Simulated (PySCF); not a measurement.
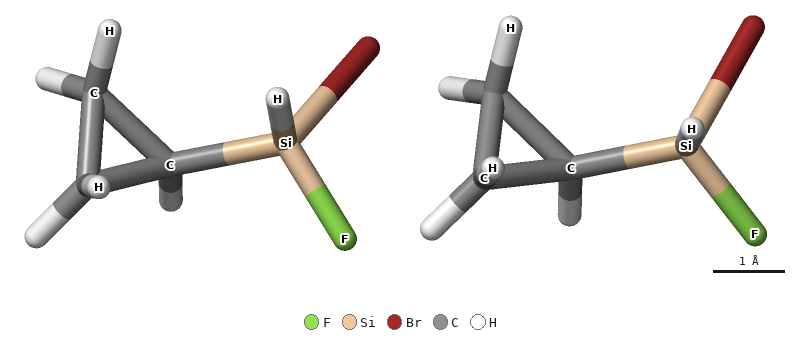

Two geometries of C₃H₆BrFSi, drawn at one scale. One is the start of a relaxation, the other its converged end. The picture is a stick view, seen at a tilt.

Computed with PBE0-D3(BJ)/def2-SVP geometry optimisation, gas phase in PySCF. 

Q: Which of the two is the end point?

A: The left one is the relaxed one. The start comes from GFN2-xTB. Its atoms were then displaced at random by about 0.01 Å. The Br atom moves most after the best rigid fit: 0.50 Å. Largest moves by element: Br 0.50 Å, H 0.50 Å, F 0.44 Å, C 0.15 Å, Si 0.07 Å. Some distances before and after: H–Si 1.444 → 1.485 Å, C–H 1.059 → 1.093 Å, C–C 1.536 → 1.512 Å, Br–Si 2.195 → 2.216 Å. Bond angles that change, for instance: C–Si–H 119.0° → 111.8°, C–C–H 113.5° → 116.5°, Si–C–C 121.1° → 118.2°. Among other motions, torsion angles change about C–Si by about 25°. The energy falls by 13.3 kJ/mol in 12 geometry steps. The run took 2.1 min on 1 thread of Arm Neoverse V1, on a shared host.
